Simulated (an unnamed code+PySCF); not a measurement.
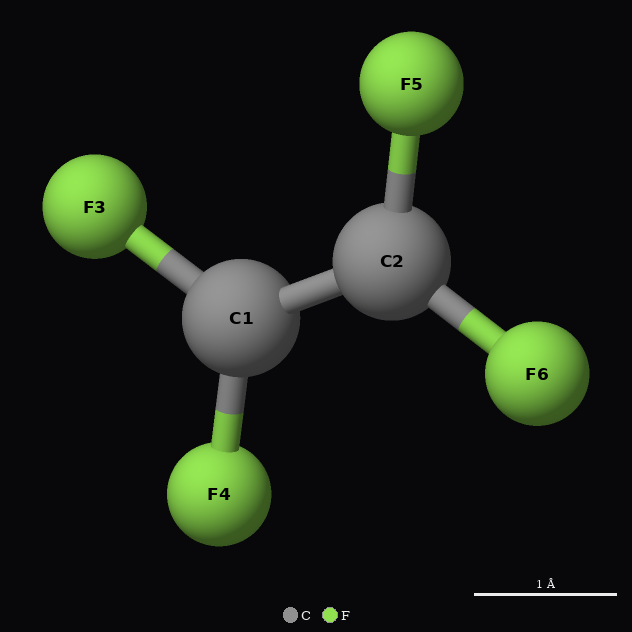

(Drawn from a calculation with the unnamed code+PySCF.)

Atoms carry their numbers in the input. Charge +1, doublet. Geometry: a fixed input geometry, not necessarily a minimum.

Question: What is the geometry at C1?

Answer: C1 has 3 neighbours (C2 at 1.32, F3 at 1.32, F4 at 1.33 Å); the arrangement is trigonal planar.

Question: What is the dihedral angle F3–C1–C2–F6?

Answer: 179° in size, that is anti.
